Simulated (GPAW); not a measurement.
# Work function of 1T-NiS2 monolayer at several levels, part 2 of 2

Aim: the work function of both faces of 1T-NiS2 monolayer, and its spread over functionals and bases. Where a layer proves gapped, the work function hangs on where the smearing puts the Fermi level, and the band edges take its place.

GPAW 26.7.0; GPAW, PAW setups; layer in a repeated cell with vacuum, relaxation of atoms and in-plane cell (the session's first sound run).

So far, upper work function (eV): step 3 (the slab's potential, PBE, GPAW) 5.55; step 6 (RPBE) 5.47; step 7 (revPBE) 5.46; step 8 (LDA) 5.77; step 9 (mode fd, grid spacing 0.18 Å, PBE, GPAW) 5.55.

## (10) Atomic orbitals: mode = "lcao"

Level of this step: GPAW, PAW setups; slab in vacuum (GPAW).

Atom-centred orbitals end a few angstrom from the surface, which tests how much the density's tail matters.

Input file run.py:

```python
import json
import numpy as np
from ase import Atoms
from gpaw import GPAW

slab = Atoms(
    ['S', 'Ni', 'S'],
    positions=[
        [1.67657, 0.96797, 9.00000],
        [0.00000, 0.00000, 10.17643],
        [-0.00000, 1.93593, 11.35285]],
    cell=[[3.35314, 0.0, 0.0], [-1.67657, 2.90391, 0.0], [0.0, 0.0, 20.3528]],
    pbc=[True, True, False])

slab.calc = GPAW(mode='lcao', basis='dzp', h=0.18, xc='PBE', kpts={'size': (9, 9, 1), 'gamma': True},
                 occupations={'name': 'fermi-dirac', 'width': 0.05}, nbands='120%',
                 convergence={'density': 1e-05}, maxiter=200,
                 poissonsolver={'dipolelayer': 'xy'},
                 symmetry={'tolerance': 1e-3}, txt='slab.txt')
result = {}
energy = slab.get_potential_energy()
fermi = slab.calc.get_fermi_level()
v = slab.calc.get_electrostatic_potential().mean((0, 1)) - fermi
n = slab.calc.get_pseudo_density().mean((0, 1))
L = slab.cell[2, 2]
z = np.arange(len(v)) * L / len(v)
low, high = slab.positions[:, 2].min(), slab.positions[:, 2].max()
below, above = np.interp([low - 6.8, high + 6.8], z, v)
slopes = [np.interp(x, z, np.gradient(v, z)) for x in (low - 6.8, high + 6.8)]
eps = np.array([[slab.calc.get_eigenvalues(k, s) for k in range(len(slab.calc.get_ibz_k_points()))]
                for s in range(slab.calc.get_number_of_spins())]) - fermi
top, bottom = eps[eps < 0].max(), eps[eps > 0].min()
dipole = slab.get_dipole_moment()[2]
print(f'energy {energy:.4f} eV, Fermi level {fermi:.4f} eV, dipole {dipole:.5f} e A')
print(f'potential 6.8 A off the faces, from the Fermi level: lower {below:.4f} eV, upper {above:.4f} eV')
print(f'slope of the potential there: lower {slopes[0]:.5f}, upper {slopes[1]:.5f} eV/A')
print(f'nearest levels on the mesh: {top:.4f} and {bottom:.4f} eV')
print('magnetic moment', round(slab.get_magnetic_moment(), 3))
result.update(energy=energy, fermi=fermi, dipole=dipole, below=below, above=above, slopes=slopes, edges=[top, bottom],
              z=z.tolist(), v=v.tolist(), n=n.tolist(), positions=slab.positions.tolist(),
              forces=slab.get_forces(apply_constraint=False).tolist(), moments=slab.get_magnetic_moments().tolist())
json.dump(result, open('result.json', 'w'))
```

On the command line:

```sh
$ OMP_NUM_THREADS=1 OPENBLAS_NUM_THREADS=1 python run.py
```

The log of the run:

```text
energy -15.0531 eV, Fermi level -5.5131 eV, dipole 0.00039 e A
potential 6.8 A off the faces, from the Fermi level: lower 5.5172 eV, upper 5.5089 eV
slope of the potential there: lower -0.00000, upper -0.00000 eV/A
nearest levels on the mesh: -0.2904 and 0.3523 eV
magnetic moment 0.0
```

The job ended after 35 s (1 thread of Arm Neoverse V1, shared host; peak memory 0.24 GiB).

This step gave:

```
dipole along the normal                    : 3.90e-4 e·Å
levels nearest the Fermi level on the mesh : -0.2904, 0.3523 eV from the Fermi level
upper work function                        : 5.509 eV
lower work function                        : 5.517 eV
upper ionisation energy                    : 5.799 eV
```

The highest filled level lies 0.290 eV under the Fermi level, so the ionisation energy from the upper face is 5.509 + 0.290 = 5.799 eV, against 5.830 eV in the base run.

## (11) Cost and result by level

Times are for 1 thread of Arm Neoverse V1, shared host. The series side by side:

| no. | run | upper ionisation energy (eV) | time | memory (GiB) |
| --- | --- | --- | --- | --- |
| 1 | pw | 5.830 | 22 s | 0.18 |
| 2 | vdW DF2 | 6.262 | 29 s | 0.31 |
| 3 | optPBE vdW | 6.074 | 31 s | 0.31 |
| 4 | RPBE | 5.756 | 22 s | 0.18 |
| 5 | revPBE | 5.746 | 22 s | 0.18 |
| 6 | LDA | 6.015 | 21 s | 0.18 |
| 7 | fd | 5.827 | 61 s | 0.38 |
| 8 | lcao | 5.799 | 35 s | 0.24 |

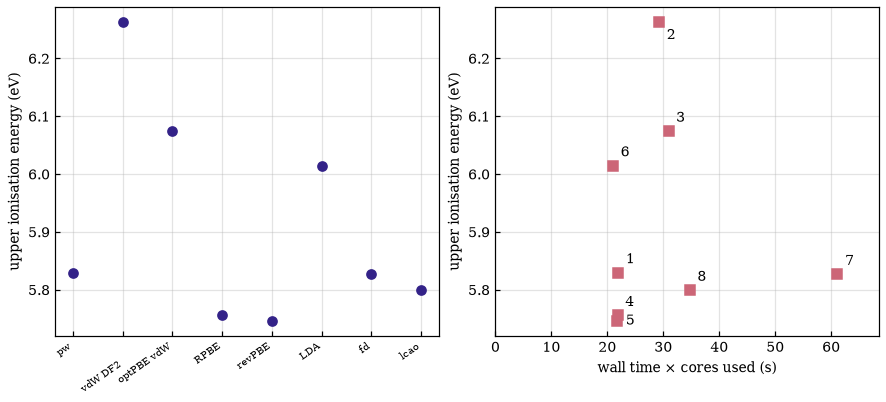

The series as plots; the last panel sets the first result against cost, with the runs numbered as in the table.

## (12) Side by side

Results and costs are gathered.

This step: comparison of work functions, dipole and cost (GPAW 26.7.0).

Ladder, by row:

| step | code | work function, upper (eV) | work function, lower (eV) | dipole (e Å) | wall time (s) | peak memory (GiB) | threads |
| --- | --- | --- | --- | --- | --- | --- | --- |
| pw | GPAW | 5.553 | 5.561 | 3.98e-4 | 21.95 | 0.18 | 1 |
| vdW-DF2 | GPAW | 5.981 | 5.99 | 3.97e-4 | 29.25 | 0.31 | 1 |
| optPBE-vdW | GPAW | 5.803 | 5.812 | 3.97e-4 | 30.93 | 0.31 | 1 |
| RPBE | GPAW | 5.465 | 5.473 | 3.98e-4 | 21.82 | 0.18 | 1 |
| revPBE | GPAW | 5.457 | 5.466 | 3.98e-4 | 21.66 | 0.18 | 1 |
| LDA | GPAW | 5.773 | 5.781 | 3.99e-4 | 21.01 | 0.18 | 1 |
| fd | GPAW | 5.552 | 5.56 | 3.89e-4 | 61.12 | 0.38 | 1 |
| lcao | GPAW | 5.509 | 5.517 | 3.90e-4 | 34.72 | 0.24 | 1 |

## (13) A changed run

One more run, with changed settings.

This step: GPAW, PAW setups; slab in vacuum (GPAW 26.7.0).

Edit run.py of step 10 so:

```diff
@@ -3,3 +3,3 @@
 from ase import Atoms
-from gpaw import GPAW
+from gpaw import GPAW, PW
 
@@ -14,5 +14,5 @@
 
-slab.calc = GPAW(mode='lcao', basis='dzp', h=0.18, xc='PBE', kpts={'size': (9, 9, 1), 'gamma': True},
-                 occupations={'name': 'fermi-dirac', 'width': 0.05}, nbands='120%',
-                 convergence={'density': 1e-05}, maxiter=200,
+slab.calc = GPAW(mode=PW(400), xc='PBE', kpts={'size': (9, 9, 1), 'gamma': True},
+                 occupations={'name': 'fermi-dirac', 'width': 0.05}, nbands='160%',
+                 convergence={'density': 1e-05}, maxiter=3,
                  poissonsolver={'dipolelayer': 'xy'},
```

The log of the run:

```text
gpaw.KohnShamConvergenceError
```

Run time: 5.9 s. Hardware: 1 thread; peak memory 0.18 GiB.

The run stopped without converging, so none of its numbers is a property of the system.

The fault put into the input: too few SCF iterations (maxiter = 3).

## (14) Results

| Quantity | Value |
| --- | --- |
| work function, upper and lower face (Fermi level placed in the gap by the smearing) | 5.553 and 5.561 eV |
| ionisation energy from the upper face (highest filled level on the mesh) | 5.83 eV |
| electron affinity from the upper face (lowest empty Kohn-Sham level on the mesh) | 5.21 eV |
| dipole along the normal | 4.0e-4 e Å |

What this shows: With plane waves and PBE the ionisation energy from the upper face is 5.83 eV and the Kohn-Sham electron affinity 5.21 eV. The levels nearest the Fermi level on the mesh lie 0.619 eV apart, so the slab is gapped there: the smearing puts the Fermi level inside the gap, and from either face the ionisation energy is the work function plus 0.28 eV. Both are Kohn-Sham levels on the mesh, and semilocal gaps are too small, so the affinity tends to come out too large and the ionisation energy too small. Work functions of a gapped slab move with the place of the Fermi level in the gap; over the runs without a planted fault the highest filled level on the mesh lies 5.75 (revPBE) to 6.26 eV (vdW-DF2) under the upper vacuum level. The small printed dipole stands for a step of -7.4 meV from the lower to the upper face, and the probes find -8.3 meV; values this small are near the numerical noise of both. The runs had no spin polarisation, so a magnetic state, which thin layers of d-metal atoms can have, wasn't tested. The layer's cell and atoms come from the relaxation; spin-orbit coupling and temperature are left out.

[Logs are printed without paths, hosts, clocks, repeated set-up lines and the standing remarks that a program may print on its own settings, such as how far it seeks lower states.]

[Hosts, paths, dates, database ids (printed as entryN), source tags and the programs' standing remarks are cut or masked in the printed files.]
